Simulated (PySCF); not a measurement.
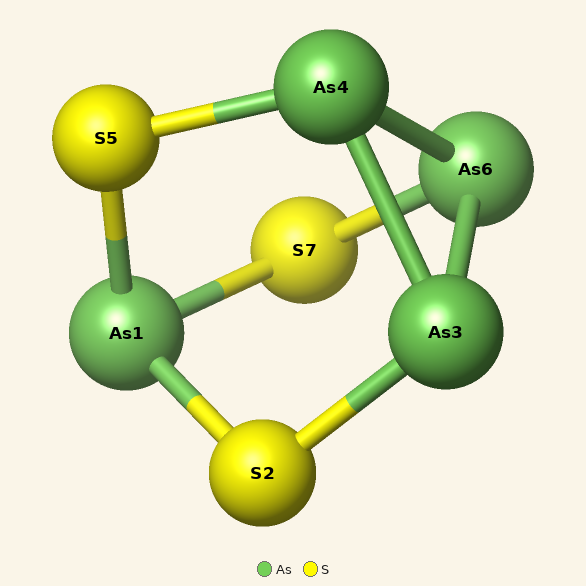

The computed structure is the end point of a PBE0-D3(BJ)/def2-SVP optimisation. No frequency run is at hand to confirm it as a minimum. Method: B3LYP/pcJ-1 (pcSseg-1 on As) indirect spin-spin coupling, non-relativistic, gas phase (PySCF 2.14.0). Isotopes: 33S.

Give the spin–spin coupling constants of these pairs, with the number of bonds between them: S2/S5, S2/S7, S5/S7.

```csv
pair,bonds apart,J (Hz)
"S2, S5",2,−1.1
"S2, S7",2,−1.1
"S5, S7",2,−1.1
```

Run time: the PySCF run behind this (7 atoms in its input) took 2.1 min (wall time) on one thread of Arm Neoverse V1, with a peak memory of 1.3 GiB. The host was shared, so the time is rough.
